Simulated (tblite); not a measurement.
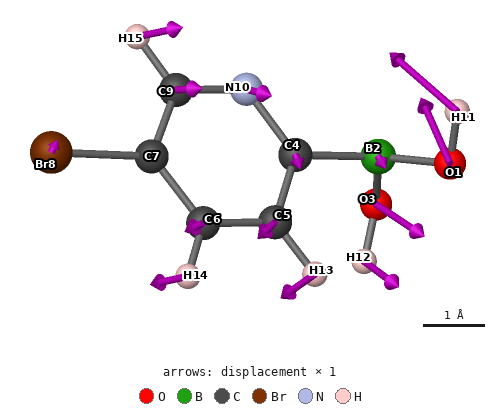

This is a relaxation of C$_{5}$H$_{5}$BBrNO$_{2}$. The starting structure is drawn; purple arrows show the displacements, at their true length. The two geometries are superimposed by the best rigid fit.

Style: ball-and-stick. Shown at a tilt.

Theory: GFN2-xTB geometry optimisation, gas phase (tblite 0.8.0). 

> What did the optimiser do to the structure, and how much energy did it gain?

Over 103 geometry steps the energy falls by 149.7 kJ/mol. The atom that moves furthest after the best rigid fit is H11 (1.84 Å). Largest moves by element: H 1.84 Å, O 1.54 Å, N 0.64 Å, C 0.62 Å, B 0.28 Å, Br 0.23 Å. Near-neighbour distances that change, for instance: B2–O3 1.468 → 1.348 Å, O1–B2 1.460 → 1.342 Å, C9–N10 1.349 → 1.315 Å, O3–H12 0.987 → 0.955 Å. Among the angles between lasting bonds that change: O3–B2–C4 114.2° → 123.5°, B2–O3–H12 109.1° → 117.0°, B2–C4–C5 117.9° → 125.2°.

Run time: the GFN2-xTB geometry optimisation behind this (15 atoms in its input) took 1.4 s of wall time on one thread of Arm Neoverse N1, with a peak memory of 0.18 GiB. The host was shared with other jobs, which can slow a run.
